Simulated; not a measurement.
Geometry relaxation, with input and output: Sr16Ca (part 3 of 3)

Sr16Ca (slab, 17 atoms in the cell); DFT PBEsol, scalar-relativistic, plane waves, PAW, no spin polarisation; cutoff 420 eV, 2×2×1 k-mesh, Gaussian smearing of 0.05 eV. The input holds or restrains some coordinates. It belongs to a series of runs on one base structure; here: end point A relaxed.

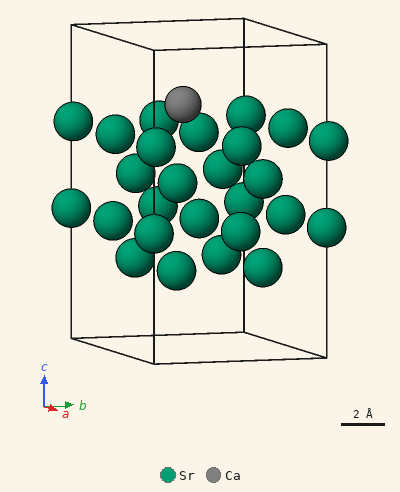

Fig. 1: The geometry at step 10 of the log (spheres-only view of the cell of the calculation, with the vacuum cut short, seen slightly off an axis).

## Trajectory as extended XYZ, continued
```
17
Lattice="12.1600 0.0000 0.0000 0.0000 8.5984 0.0000 0.0000 0.0000 19.4488" Properties=species:S:1:pos:R:3:forces:R:3 step=6 energy=-57662.79885
Sr    3.0400    2.1496    1.0000    0.0221   0.0019   0.1253
Sr    9.1200    2.1496    1.0000    0.0018   0.0009   0.1594
Sr    3.0400    6.4488    1.0000    0.0125  -0.0023   0.1309
Sr    9.1200    6.4488    1.0000    0.0041  -0.0009   0.1184
Sr   -0.0040    0.0065    3.2023   -0.0013  -0.0021  -0.0012
Sr    6.1112    0.0084    3.2025    0.0211   0.0028   0.0018
Sr    0.0012    4.2971    3.1561    0.0031   0.0006  -0.0197
Sr    6.1056    4.2948    3.1944    0.0167  -0.0005  -0.0044
Sr    3.0780    2.1538    5.1329    0.0140   0.0020  -0.0446
Sr    9.1702    2.1788    5.3496    0.0226   0.0131   0.0163
Sr    3.0782    6.4664    5.1565    0.0184   0.0119  -0.0289
Sr    9.1464    6.4521    5.2246    0.0178  -0.0020   0.0109
Sr    0.0108    0.0756    7.3817    0.0106   0.0172  -0.0262
Sr    6.1732    0.0518    7.3670    0.0459   0.0274  -0.0046
Sr    0.1377    4.3234    7.2466    0.0516   0.0172  -0.0264
Sr    6.1371    4.2893    7.3518    0.0017   0.0001  -0.0271
Ca    9.6239    2.5688    9.5410   -0.2634  -0.0872  -0.3796
17
Lattice="12.1600 0.0000 0.0000 0.0000 8.5984 0.0000 0.0000 0.0000 19.4488" Properties=species:S:1:pos:R:3:forces:R:3 step=7 energy=-57662.88874
Sr    3.0400    2.1496    1.0000    0.0249   0.0002   0.1167
Sr    9.1200    2.1496    1.0000    0.0061   0.0000   0.1615
Sr    3.0400    6.4488    1.0000    0.0179  -0.0013   0.1271
Sr    9.1200    6.4488    1.0000    0.0070  -0.0001   0.1154
Sr   -0.0039    0.0054    3.1997    0.0014  -0.0026  -0.0066
Sr    6.1200    0.0094    3.2021    0.0186   0.0009  -0.0020
Sr    0.0030    4.2977    3.1485    0.0060   0.0024  -0.0151
Sr    6.1121    4.2951    3.1908    0.0137   0.0018  -0.0103
Sr    3.0837    2.1549    5.1161    0.0126   0.0027  -0.0369
Sr    9.1787    2.1838    5.3502    0.0141   0.0084  -0.0301
Sr    3.0860    6.4715    5.1458    0.0174   0.0115  -0.0236
Sr    9.1538    6.4510    5.2300    0.0164  -0.0030   0.0150
Sr    0.0168    0.0800    7.3681    0.0131   0.0113  -0.0322
Sr    6.1908    0.0631    7.3655    0.0354   0.0251  -0.0075
Sr    0.1558    4.3285    7.2376    0.0355   0.0089  -0.0197
Sr    6.1339    4.2911    7.3393   -0.0169   0.0063  -0.0349
Ca    9.5142    2.5357    9.3842   -0.2239  -0.0726  -0.3163
17
Lattice="12.1600 0.0000 0.0000 0.0000 8.5984 0.0000 0.0000 0.0000 19.4488" Properties=species:S:1:pos:R:3:forces:R:3 step=8 energy=-57662.96282
Sr    3.0400    2.1496    1.0000    0.0278  -0.0015   0.1035
Sr    9.1200    2.1496    1.0000    0.0114  -0.0001   0.1553
Sr    3.0400    6.4488    1.0000    0.0236  -0.0002   0.1208
Sr    9.1200    6.4488    1.0000    0.0110   0.0004   0.1145
Sr   -0.0023    0.0037    3.1928    0.0043  -0.0028  -0.0116
Sr    6.1288    0.0094    3.1983    0.0127  -0.0015  -0.0073
Sr    0.0069    4.2994    3.1403    0.0084   0.0037  -0.0118
Sr    6.1180    4.2969    3.1816    0.0078   0.0040  -0.0175
Sr    3.0893    2.1567    5.0972    0.0090   0.0032  -0.0305
Sr    9.1838    2.1875    5.3247    0.0037   0.0030  -0.0733
Sr    3.0940    6.4778    5.1335    0.0122   0.0103  -0.0202
Sr    9.1615    6.4490    5.2371    0.0124  -0.0038   0.0132
Sr    0.0237    0.0840    7.3467    0.0101   0.0086  -0.0347
Sr    6.2062    0.0766    7.3585    0.0168   0.0186  -0.0185
Sr    0.1694    4.3303    7.2280    0.0188   0.0011  -0.0157
Sr    6.1196    4.2962    7.3165   -0.0334   0.0113  -0.0434
Ca    9.4014    2.5004    9.2255   -0.1575  -0.0543  -0.2226
17
Lattice="12.1600 0.0000 0.0000 0.0000 8.5984 0.0000 0.0000 0.0000 19.4488" Properties=species:S:1:pos:R:3:forces:R:3 step=9 energy=-57663.02816
Sr    3.0400    2.1496    1.0000    0.0238  -0.0043   0.0472
Sr    9.1200    2.1496    1.0000    0.0133   0.0000   0.1049
Sr    3.0400    6.4488    1.0000    0.0223   0.0019   0.0783
Sr    9.1200    6.4488    1.0000    0.0129   0.0018   0.0929
Sr   -0.0037    0.0005    3.1502    0.0054  -0.0007  -0.0114
Sr    6.1254    0.0047    3.1541    0.0017   0.0010  -0.0062
Sr    0.0104    4.3062    3.0999    0.0064   0.0018  -0.0068
Sr    6.1119    4.3054    3.1263   -0.0051  -0.0004  -0.0129
Sr    3.0766    2.1634    5.0404    0.0120  -0.0003  -0.0189
Sr    9.1710    2.1903    5.2095   -0.0030  -0.0029  -0.0177
Sr    3.0835    6.4916    5.0871    0.0073   0.0045  -0.0165
Sr    9.1576    6.4420    5.2132    0.0058   0.0041   0.0024
Sr    0.0159    0.0857    7.2727   -0.0020   0.0146  -0.0205
Sr    6.1888    0.0898    7.2832    0.0044   0.0162  -0.0145
Sr    0.1656    4.3260    7.1715   -0.0028  -0.0069   0.0017
Sr    6.0657    4.3102    7.2217   -0.0202   0.0000  -0.0197
Ca    9.2824    2.4648    9.0687   -0.0826  -0.0305  -0.1835
17
Lattice="12.1600 0.0000 0.0000 0.0000 8.5984 0.0000 0.0000 0.0000 19.4488" Properties=species:S:1:pos:R:3:forces:R:3 step=10 energy=-57663.05897
Sr    3.0400    2.1496    1.0000    0.0206  -0.0061   0.0159
Sr    9.1200    2.1496    1.0000    0.0143  -0.0001   0.0837
Sr    3.0400    6.4488    1.0000    0.0207   0.0033   0.0557
Sr    9.1200    6.4488    1.0000    0.0136   0.0022   0.0879
Sr    0.0004   -0.0006    3.1289    0.0000   0.0015  -0.0101
Sr    6.1208    0.0031    3.1354    0.0015  -0.0019  -0.0127
Sr    0.0158    4.3092    3.0872    0.0002  -0.0010  -0.0005
Sr    6.1018    4.3073    3.1002    0.0027   0.0020  -0.0097
Sr    3.0786    2.1646    5.0150   -0.0064   0.0021  -0.0089
Sr    9.1596    2.1876    5.1591   -0.0034  -0.0003  -0.0850
Sr    3.0808    6.4973    5.0657   -0.0059   0.0016  -0.0066
Sr    9.1558    6.4433    5.2094   -0.0023  -0.0060   0.0025
Sr    0.0100    0.0961    7.2378    0.0086  -0.0016  -0.0245
Sr    6.1775    0.1035    7.2499   -0.0155  -0.0049  -0.0230
Sr    0.1563    4.3188    7.1626    0.0176   0.0103  -0.0225
Sr    6.0301    4.3136    7.1831   -0.0189   0.0108  -0.0225
Ca    9.2190    2.4415    8.8859   -0.0475  -0.0121  -0.0197
17
Lattice="12.1600 0.0000 0.0000 0.0000 8.5984 0.0000 0.0000 0.0000 19.4488" Properties=species:S:1:pos:R:3:forces:R:3 step=11 energy=-57663.07220
Sr    3.0400    2.1496    1.0000    0.0042  -0.0067  -0.0687
Sr    9.1200    2.1496    1.0000    0.0049   0.0010  -0.0254
Sr    3.0400    6.4488    1.0000    0.0040   0.0024  -0.0152
Sr    9.1200    6.4488    1.0000    0.0057   0.0016   0.0519
Sr   -0.0086    0.0009    3.0661    0.0009  -0.0067  -0.0111
Sr    6.0991   -0.0029    3.0659   -0.0065  -0.0024  -0.0109
Sr    0.0091    4.3125    3.0404   -0.0010   0.0015  -0.0189
Sr    6.0812    4.3120    3.0352   -0.0047   0.0023  -0.0087
Sr    3.0483    2.1704    4.9465    0.0018  -0.0025   0.0056
Sr    9.1246    2.1859    4.9994    0.0003  -0.0022   0.0743
Sr    3.0458    6.5055    5.0010    0.0049   0.0069   0.0003
Sr    9.1289    6.4365    5.1590   -0.0024   0.0033   0.0064
Sr   -0.0120    0.1080    7.1294   -0.0077   0.0089   0.0091
Sr    6.1098    0.1021    7.1335   -0.0058   0.0073   0.0010
Sr    0.1462    4.3282    7.0695   -0.0247  -0.0145   0.0286
Sr    5.9595    4.3246    7.0768   -0.0056  -0.0045   0.0057
Ca    9.1057    2.4189    8.7345    0.0317   0.0043  -0.0240
17
Lattice="12.1600 0.0000 0.0000 0.0000 8.5984 0.0000 0.0000 0.0000 19.4488" Properties=species:S:1:pos:R:3:forces:R:3 step=12 energy=-57663.07468
Sr    3.0400    2.1496    1.0000   -0.0001  -0.0067  -0.0594
Sr    9.1200    2.1496    1.0000    0.0003   0.0011  -0.0005
Sr    3.0400    6.4488    1.0000   -0.0003   0.0011  -0.0079
Sr    9.1200    6.4488    1.0000    0.0005   0.0008   0.0555
Sr   -0.0146   -0.0026    3.0668   -0.0003   0.0012   0.0009
Sr    6.0962   -0.0011    3.0650   -0.0022   0.0001   0.0021
Sr    0.0008    4.3110    3.0422    0.0018   0.0013   0.0038
Sr    6.0780    4.3134    3.0420    0.0010  -0.0009   0.0007
Sr    3.0403    2.1730    4.9547   -0.0013   0.0031   0.0010
Sr    9.1197    2.1860    5.0389    0.0004   0.0009   0.0103
Sr    3.0403    6.5100    5.0089   -0.0019  -0.0039   0.0010
Sr    9.1208    6.4414    5.1742   -0.0003   0.0014   0.0001
Sr   -0.0149    0.1135    7.1461    0.0005  -0.0029   0.0003
Sr    6.0945    0.1099    7.1429    0.0004   0.0006   0.0028
Sr    0.1258    4.3247    7.1008    0.0006   0.0037  -0.0039
Sr    5.9530    4.3241    7.0953    0.0015   0.0015   0.0023
Ca    9.1185    2.4161    8.7578   -0.0003  -0.0024  -0.0094
17
Lattice="12.1600 0.0000 0.0000 0.0000 8.5984 0.0000 0.0000 0.0000 19.4488" Properties=species:S:1:pos:R:3:forces:R:3 step=13 energy=-57663.07468
Sr    3.0400    2.1496    1.0000   -0.0001  -0.0067  -0.0594
Sr    9.1200    2.1496    1.0000    0.0003   0.0011  -0.0004
Sr    3.0400    6.4488    1.0000   -0.0003   0.0011  -0.0079
Sr    9.1200    6.4488    1.0000    0.0005   0.0008   0.0555
Sr   -0.0146   -0.0026    3.0668   -0.0003   0.0012   0.0010
Sr    6.0962   -0.0011    3.0650   -0.0022   0.0001   0.0022
Sr    0.0008    4.3110    3.0422    0.0017   0.0013   0.0039
Sr    6.0780    4.3134    3.0420    0.0011  -0.0009   0.0008
Sr    3.0403    2.1730    4.9547   -0.0013   0.0031   0.0011
Sr    9.1197    2.1860    5.0389    0.0004   0.0009   0.0102
Sr    3.0403    6.5100    5.0089   -0.0020  -0.0040   0.0011
Sr    9.1208    6.4414    5.1742   -0.0003   0.0014   0.0001
Sr   -0.0149    0.1135    7.1461    0.0005  -0.0029   0.0002
Sr    6.0945    0.1099    7.1429    0.0004   0.0006   0.0027
Sr    0.1258    4.3247    7.1008    0.0007   0.0037  -0.0040
Sr    5.9530    4.3241    7.0953    0.0014   0.0015   0.0022
Ca    9.1185    2.4161    8.7578   -0.0003  -0.0024  -0.0093
```

This output came from the following input.

## Input
```yaml
crystal:
  lattice:
    - [12.16, 0.0, 0.0]
    - [0.0, 8.598418, 0.0]
    - [0.0, 0.0, 19.448814]
  atoms:
    - { symbol: Sr, position: [0.25, 0.25, 0.051417] }
    - { symbol: Sr, position: [0.75, 0.25, 0.051417] }
    - { symbol: Sr, position: [0.25, 0.75, 0.051417] }
    - { symbol: Sr, position: [0.75, 0.75, 0.051417] }
    - { symbol: Sr, position: [0.0, 0.0, 0.1619433] }
    - { symbol: Sr, position: [0.5, 0.0, 0.1619433] }
    - { symbol: Sr, position: [0.0, 0.5, 0.1619433] }
    - { symbol: Sr, position: [0.5, 0.5, 0.1619433] }
    - { symbol: Sr, position: [0.25, 0.25, 0.2724695] }
    - { symbol: Sr, position: [0.75, 0.25, 0.2724695] }
    - { symbol: Sr, position: [0.25, 0.75, 0.2724695] }
    - { symbol: Sr, position: [0.75, 0.75, 0.2724695] }
    - { symbol: Sr, position: [0.0, 0.0, 0.3829958] }
    - { symbol: Sr, position: [0.5, 0.0, 0.3829958] }
    - { symbol: Sr, position: [0.0, 0.5, 0.3829958] }
    - { symbol: Sr, position: [0.5, 0.5, 0.3829958] }
    - { symbol: Ca, position: [0.8368745, 0.3234984, 0.5305626] }
basis:
  ecutwfc: 420.0
kpoints:
  mp_grid: { grid: [2, 2, 1] }
hamiltonian:
  xc: pbesol
scf:
  occupations: { method: gaussian, width: 0.05 }
  lower_state_search: "off"
relax:
  f_tol: 0.03
  max_steps: 60
  adjacent_minimum: "off"
  constraints: [{ sites: [0, 1, 2, 3] }]
```

Launched with:
```bash
dft run input.yaml --threads 4 --pin off --max-ram 10240MiB --backend cpu --events-out ev --progress --plain --runs-dir out
```

## Key numbers

- outcome: converged under the restraints of the input
- electrons treated: 170
- free energy: −57663.0747 eV
- Fermi energy: 1.019 eV
- final volume: 2033.51 Å³
- largest force (length of the vector) at the end, held atoms and coordinates included: 0.060 eV/Å
- hardware: 4 threads of Intel Xeon (Sapphire Rapids), 16 GiB of memory available, shared host
- wall time: 98 s (CPU time 6.1 min)
- peak memory: 3.8 GiB
